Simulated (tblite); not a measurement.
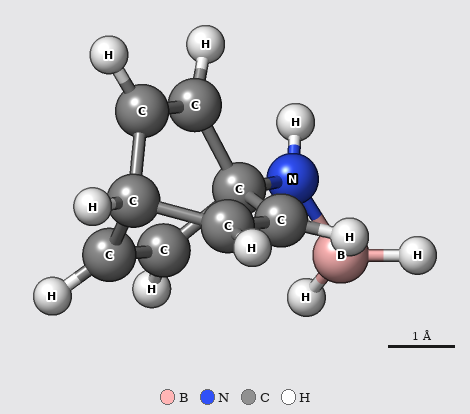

The structure as given in the input (ball-and-stick view, seen at a tilt). Bond lengths as drawn: B–H 1.18 Å, B–N 1.50 Å, C–C 1.34 to 1.53 Å, C–H 1.06 to 1.08 Å, C–N 1.37 Å and H–N 1.01 Å.

**Geometry relaxation, with input and output: C8H10BN**

System: C8H10BN, SMILES BNC12C=CC(C=C1)C=C2.
Method: GFN2-xTB geometry optimisation, gas phase (tblite 0.8.0).

It belongs to a series of runs on one base structure; here: constitutional isomer.

The program's output
```
step      E/eV     max force
  0    -715.22637    3.372
  1    -715.51611    1.759
  2    -715.59792    1.013
  3    -715.66843    0.684
  4    -715.78860    0.660
  5    -715.82018    0.684
  6    -715.91082    1.004
  7    -716.03146    1.447
  8    -716.18199    1.625
  9    -716.38074    1.463
 10    -716.52622    0.947
 11    -716.61490    0.747
 12    -716.66783    1.155
 13    -716.73166    0.806
 14    -716.77740    0.640
 15    -716.81573    0.441
 16    -716.83668    0.391
 17    -716.85258    0.343
 18    -716.86492    0.262
 19    -716.87540    0.192
 20    -716.88356    0.206
 21    -716.89214    0.222
 22    -716.90134    0.242
 23    -716.90996    0.212
 24    -716.91884    0.223
 25    -716.92869    0.285
 26    -716.93858    0.277
 27    -716.94670    0.253
 28    -716.95281    0.162
 29    -716.95688    0.171
 30    -716.96001    0.195
 31    -716.96246    0.146
 32    -716.96564    0.114
 33    -716.96751    0.116
 34    -716.96987    0.100
 35    -716.97131    0.107
 36    -716.97249    0.072
 37    -716.97343    0.063
 38    -716.97427    0.070
 39    -716.97500    0.057
 40    -716.97564    0.057
 41    -716.97614    0.048
 42    -716.97649    0.039
 43    -716.97673    0.036
 44    -716.97693    0.037
 45    -716.97711    0.028
 46    -716.97726    0.027
 47    -716.97737    0.025
 48    -716.97746    0.020
 49    -716.97754    0.027
 50    -716.97762    0.028
 51    -716.97771    0.027
 52    -716.97783    0.025
 53    -716.97800    0.034
 54    -716.97821    0.032
 55    -716.97843    0.031
 56    -716.97865    0.034
 57    -716.97893    0.047
 58    -716.97932    0.053
 59    -716.97982    0.069
 60    -716.98030    0.060
 61    -716.98074    0.060
 62    -716.98118    0.066
 63    -716.98175    0.062
 64    -716.98256    0.096
 65    -716.98316    0.105
 66    -716.98415    0.113
 67    -716.98475    0.072
 68    -716.98555    0.077
 69    -716.98592    0.126
 70    -716.98639    0.073
 71    -716.98699    0.046
 72    -716.98715    0.033
 73    -716.98732    0.025
 74    -716.98738    0.016
 75    -716.98740    0.013
 76    -716.98742    0.012
 77    -716.98743    0.011
 78    -716.98745    0.010
 79    -716.98747    0.012
 80    -716.98749    0.011
 81    -716.98751    0.007
```

Trajectory as extended XYZ (Å, eV, eV/Å), 5 of the 82 frames kept, from step=0 to step=81
```
20
Properties=species:S:1:pos:R:3:forces:R:3 step=0 energy=-715.22637
B     2.6526   -0.4849    1.2299    0.6230   0.6640  -1.5470
N     1.9510    0.2310    0.1170    2.8140  -0.5070   1.7870
C     0.5970    0.1254   -0.0412   -2.3660   0.4650  -1.2590
C     0.0345    0.9191   -1.2264   -1.3210   0.1440  -0.4880
C    -1.3019    0.8667   -1.4168    1.5980   0.4450  -0.3260
C    -2.0617    0.0123   -0.4376    1.7790   0.2170   0.4860
C    -1.3146   -1.2920   -0.5000    1.7840  -0.8290   0.2840
C     0.0257   -1.2413   -0.2749   -2.2580  -1.2470  -0.6290
C    -1.5979    0.5733    0.8925    1.0230   0.3420   0.8320
C    -0.2706    0.6361    1.0991   -1.3630   0.2310   0.3160
H     3.2181    0.1356    2.0561   -0.0930   0.0930  -0.0050
H     3.0338   -1.5894    1.0426   -0.6750  -0.1730   0.3760
H     2.5318    0.6933   -0.5712   -0.4620   0.1740   0.3400
H     0.6933    1.4857   -1.8723   -0.0350  -0.1470   0.2450
H    -1.7835    1.4051   -2.2198   -0.0820  -0.1600   0.1600
H    -3.1148   -0.0345   -0.5668   -0.7020  -0.0640  -0.1360
H    -1.8084   -2.2309   -0.6989   -0.1450   0.1750   0.0380
H     0.6298   -2.1412   -0.2754    0.0180   0.4030  -0.0080
H    -2.2834    0.9183    1.6492   -0.2010  -0.1010  -0.1810
H     0.1639    1.0229    2.0118    0.0630  -0.1260  -0.2840
20
Properties=species:S:1:pos:R:3:forces:R:3 step=20 energy=-716.88356
B     2.7307   -0.4757    1.0879   -0.1070  -0.1660  -0.0110
N     1.9517    0.2597    0.2179    0.0110   0.0100   0.0490
C     0.5512    0.0956   -0.0767   -0.0550  -0.0220   0.1050
C     0.0666    0.8962   -1.2725   -0.0320   0.0430   0.0020
C    -1.2417    0.8551   -1.4587   -0.1080  -0.0380   0.0610
C    -1.9782   -0.0041   -0.4467    0.0590  -0.0200   0.1810
C    -1.2854   -1.3582   -0.5066   -0.0540   0.0570   0.0260
C     0.0259   -1.3114   -0.3247   -0.1050  -0.0190  -0.0300
C    -1.5857    0.5664    0.9076    0.0270   0.0100   0.0560
C    -0.2814    0.6098    1.0971   -0.0050   0.0520  -0.0170
H     3.7462   -0.0104    1.4255    0.1960  -0.0510  -0.0330
H     2.3540   -1.5154    1.4823    0.0180   0.0610  -0.0130
H     2.2495    1.1951   -0.0189    0.0570  -0.0230  -0.1590
H     0.7758    1.4398   -1.8715    0.0050  -0.0070   0.0110
H    -1.7846    1.3755   -2.2275    0.0070  -0.0560  -0.0040
H    -3.0605   -0.0475   -0.5884    0.1910  -0.0150  -0.0770
H    -1.8658   -2.2527   -0.6669    0.0750   0.1130  -0.0430
H     0.6843   -2.1612   -0.3517    0.0760   0.1610   0.0650
H    -2.3152    0.8909    1.6291   -0.1070  -0.0650  -0.1470
H     0.2576    0.9631    1.9603   -0.1470  -0.0260  -0.0230
20
Properties=species:S:1:pos:R:3:forces:R:3 step=40 energy=-716.97564
B     2.7367   -0.5230    1.0471   -0.0280  -0.0080  -0.0270
N     1.9428    0.2796    0.2547    0.0170   0.0110   0.0000
C     0.5303    0.1625   -0.0001    0.0130  -0.0090  -0.0150
C     0.0593    0.9483   -1.2132   -0.0010  -0.0030   0.0260
C    -1.2391    0.8569   -1.4441    0.0190  -0.0050  -0.0180
C    -1.9740   -0.0187   -0.4492    0.0160   0.0180  -0.0410
C    -1.2471   -1.3481   -0.4964    0.0240  -0.0170  -0.0180
C     0.0505   -1.2563   -0.2689    0.0020   0.0030   0.0340
C    -1.6430    0.5615    0.9100    0.0090   0.0070   0.0050
C    -0.3476    0.6574    1.1463    0.0060  -0.0320  -0.0080
H     3.8704   -0.2457    1.1433    0.0330   0.0000   0.0260
H     2.2757   -1.4537    1.5901    0.0030   0.0250   0.0160
H     2.3320    1.1017   -0.1834    0.0290  -0.0040  -0.0070
H     0.7786    1.4978   -1.7957   -0.0450   0.0150   0.0060
H    -1.7679    1.3247   -2.2541   -0.0220   0.0140   0.0170
H    -3.0416   -0.0971   -0.6411    0.0070   0.0040  -0.0070
H    -1.7835   -2.2518   -0.7137   -0.0470  -0.0320   0.0040
H     0.7677   -2.0540   -0.2566   -0.0100  -0.0060  -0.0080
H    -2.4298    0.8477    1.5821   -0.0360   0.0090   0.0160
H     0.1245    1.0210    2.0397    0.0120   0.0110  -0.0020
20
Properties=species:S:1:pos:R:3:forces:R:3 step=61 energy=-716.98074
B     2.7189   -0.5001    1.0850   -0.0020   0.0240  -0.0050
N     1.9525    0.2620    0.2274    0.0050   0.0270  -0.0230
C     0.5369    0.1554   -0.0192   -0.0030   0.0020   0.0020
C     0.0506    0.9595   -1.2138    0.0260   0.0010  -0.0010
C    -1.2493    0.8719   -1.4382    0.0210  -0.0070   0.0310
C    -1.9702   -0.0240   -0.4539   -0.0020  -0.0060   0.0210
C    -1.2426   -1.3537   -0.5135   -0.0130  -0.0010  -0.0080
C     0.0559   -1.2621   -0.2914   -0.0130  -0.0050  -0.0130
C    -1.6297    0.5444    0.9113   -0.0150   0.0120  -0.0020
C    -0.3325    0.6354    1.1413   -0.0150  -0.0050  -0.0050
H     3.8617   -0.2514    1.1656    0.0080  -0.0080   0.0130
H     2.2271   -1.3635    1.7075   -0.0120   0.0260  -0.0160
H     2.3689    1.0271   -0.2842    0.0070  -0.0310   0.0100
H     0.7560    1.5304   -1.7905    0.0150   0.0240  -0.0050
H    -1.7936    1.3789   -2.2154    0.0280  -0.0530   0.0080
H    -3.0382   -0.1056   -0.6425    0.0020   0.0120   0.0230
H    -1.7854   -2.2590   -0.7143   -0.0120   0.0100  -0.0200
H     0.7745   -2.0592   -0.2809   -0.0120  -0.0060  -0.0080
H    -2.4166    0.8349    1.5829    0.0030  -0.0210   0.0210
H     0.1500    0.9894    2.0338   -0.0150   0.0040  -0.0230
20
Properties=species:S:1:pos:R:3:forces:R:3 step=81 energy=-716.98751
B     2.6816   -0.4302    1.1587    0.0010   0.0030   0.0020
N     1.9667    0.2333    0.1835   -0.0030   0.0000   0.0020
C     0.5472    0.1452   -0.0464   -0.0030   0.0020  -0.0010
C     0.0456    0.9772   -1.2125    0.0010  -0.0020  -0.0070
C    -1.2577    0.8908   -1.4174    0.0010   0.0000  -0.0020
C    -1.9676   -0.0216   -0.4403    0.0000   0.0040  -0.0020
C    -1.2466   -1.3513   -0.5488   -0.0020  -0.0010   0.0010
C     0.0553   -1.2670   -0.3458   -0.0020  -0.0020   0.0010
C    -1.6025    0.5110    0.9318    0.0000  -0.0060   0.0030
C    -0.3012    0.5986    1.1375    0.0000  -0.0050   0.0050
H     3.8386   -0.2538    1.2211    0.0030   0.0030  -0.0030
H     2.1198   -1.1477    1.8960    0.0030  -0.0010   0.0000
H     2.4273    0.8598   -0.4598   -0.0010  -0.0020  -0.0020
H     0.7401    1.5653   -1.7862    0.0040   0.0020   0.0000
H    -1.8101    1.3968   -2.1879    0.0010   0.0020   0.0020
H    -3.0395   -0.0918   -0.6097    0.0010   0.0010  -0.0010
H    -1.7972   -2.2468   -0.7707   -0.0030  -0.0020  -0.0010
H     0.7715   -2.0666   -0.3636    0.0010  -0.0030   0.0000
H    -2.3746    0.7728    1.6316    0.0000   0.0030  -0.0010
H     0.1983    0.9369    2.0257   -0.0030   0.0030   0.0050
```

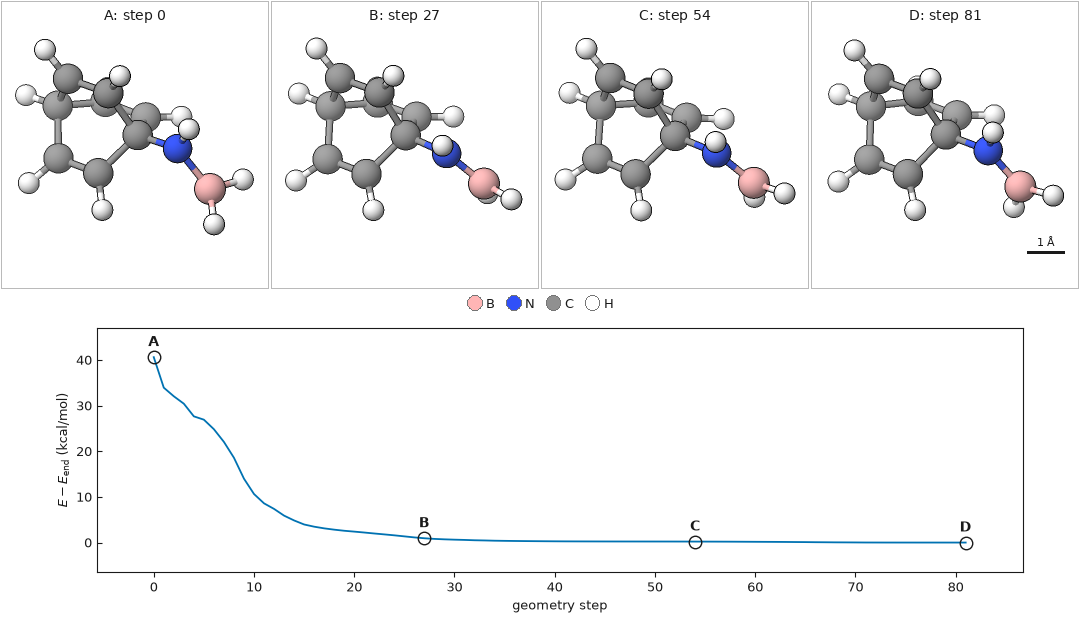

Frames of the relaxation (ball-and-stick view, seen at a tilt) above the curves, on which the letters mark them (steps are counted from 0).

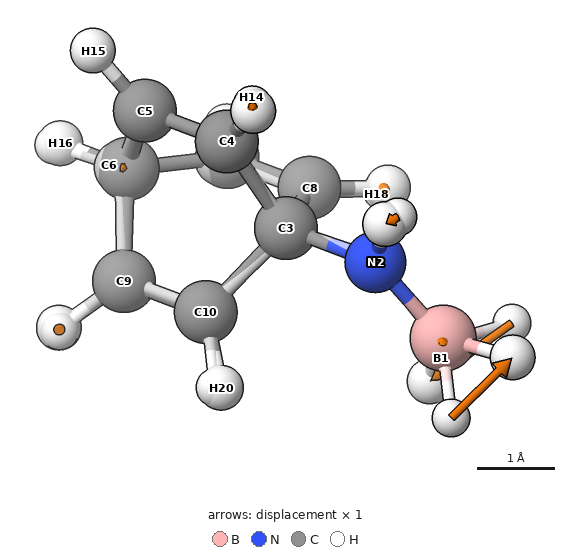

Start (faint) and end (solid) with the displacements as orange arrows, at true length (ball-and-stick view, seen at a tilt). The two geometries are laid on each other by the best rigid fit. After 81 geometry steps the energy has fallen by 40.6 kcal/mol. The largest force component goes from 2.8 to 0.007 eV/Å. H12 moves most after the best rigid fit: 1.33 Å. Largest moves by element: H 1.33 Å, B 0.10 Å, C 0.10 Å, N 0.06 Å. Among the contacts that change: B1–N2 1.498 → 1.379 Å, N2–C3 1.367 → 1.441 Å, C7–C8 1.360 → 1.320 Å, C4–C5 1.351 → 1.322 Å. Among the angles that change: C3–N2–H13 121.7° → 112.7°, C7–C8–H18 121.2° → 127.4°, C10–C9–H19 120.3° → 126.2°. (Atoms are counted from 1 in the order of the input.)

This output came from the following input.

Input
```
{"job": {"kind": "relax", "xc": "GFN2-xTB", "basis": "xTB"}, "charge": 0, "multiplicity": 1}
B      2.652600    -0.484900     1.229900
N      1.951000     0.231000     0.117000
C      0.597000     0.125400    -0.041200
C      0.034500     0.919100    -1.226400
C     -1.301900     0.866700    -1.416800
C     -2.061700     0.012300    -0.437600
C     -1.314600    -1.292000    -0.500000
C      0.025700    -1.241300    -0.274900
C     -1.597900     0.573300     0.892500
C     -0.270600     0.636100     1.099100
H      3.218100     0.135600     2.056100
H      3.033800    -1.589400     1.042600
H      2.531800     0.693300    -0.571200
H      0.693300     1.485700    -1.872300
H     -1.783500     1.405100    -2.219800
H     -3.114800    -0.034500    -0.566800
H     -1.808400    -2.230900    -0.698900
H      0.629800    -2.141200    -0.275400
H     -2.283400     0.918300     1.649200
H      0.163900     1.022900     2.011800
```

The first line tells a small driver script what to run in tblite; the rest is the geometry in Å.

Launch command:
```bash
OMP_NUM_THREADS=1 python <driver script> task.json out
```

Results in brief

| quantity | value |
| --- | --- |
| outcome | converged |
| total energy | −716.9875 eV |
| hardware | 1 CPU thread, shared host |
| wall time | 2 s |
| peak memory | 0.18 GiB |

Hardware used: one thread of Intel Xeon at 2.5 GHz. The machine was shared with other jobs.
